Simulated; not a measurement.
```yaml
crystal:
  lattice:
    - [3.59777, 0.00000, 0.00000]
    - [-1.79889, 3.11576, 0.00000]
    - [0.00000, 0.00000, 8.97575]
  atoms:
    - { symbol: C, position: [0.00000, 0.00000, 0.00515] }
    - { symbol: Si, position: [0.66667, 0.33333, 0.68166] }
    - { symbol: Si, position: [0.33333, 0.66667, 0.32092] }
    - { symbol: Si, position: [0.66667, 0.33333, 0.94251] }
    - { symbol: Si, position: [0.33333, 0.66667, 0.58129] }
    - { symbol: Si, position: [0.00000, 0.00000, 0.21848] }
```

Space group P3m1; started from the ordered alloy on diamond lattice prototype, which need not be the ambient phase.

These are results of DFT, r2SCAN, plane waves, PAW, not measurements.

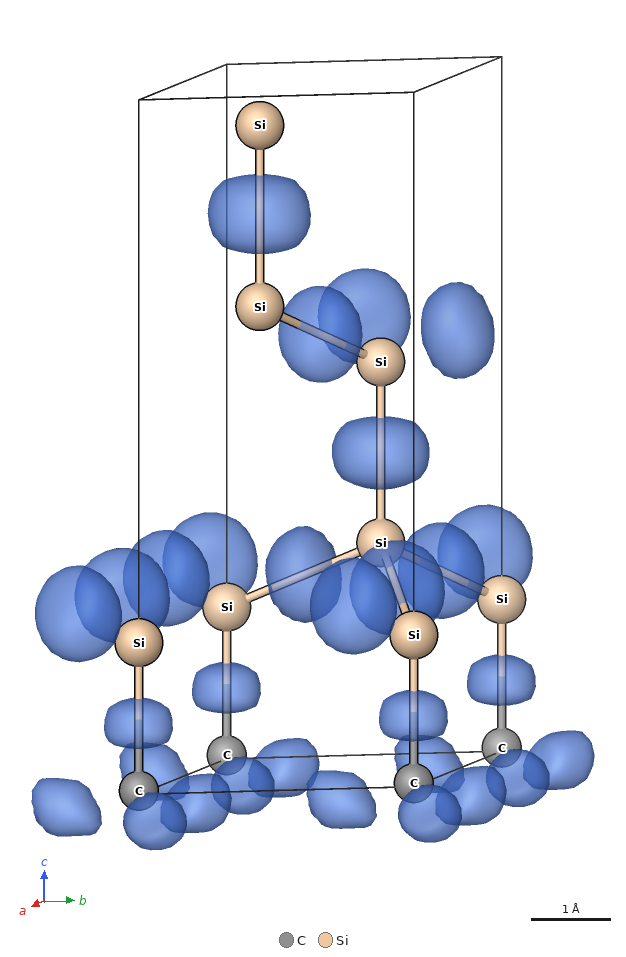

Si$_{5}$C. Isosurface of the electron localisation function at 0.85 (blue), seen slightly off an axis. Only the valence region is drawn (cores and ρ < 0.01 e/Å³ removed). Sticks mark near contacts.

Core electrons are frozen (PAW), and the valence fields are smoothed inside the atomic spheres.

Identify the bonds, lone pairs and shells in this picture.

Answer. The ELF exceeds this value in four regions between bonded C–Si atoms (shared pairs) and eight regions between bonded Si–Si atoms (shared pairs), counted in one cell of 6 atoms. Regions shared between cells count once.

Values along some short contacts:
Si–C (1.91 Å): the ELF peaks at about 0.95 between the atoms (a covalent bond). Si–Si (2.26 Å): the ELF peaks at about 0.95 between the atoms (localised, covalent bonding).

The r2SCAN single point behind this (6 atoms in its input) took 9.7 s of wall time on 4 threads of Arm Neoverse V1, with a peak memory of 0.59 GiB. The command was `dft run input.yaml --threads 4 --pin off --max-ram 6451MiB --backend cpu --events-out ev --progress --plain --runs-dir out`. The host was shared, so the time is rough. The program was a development build.
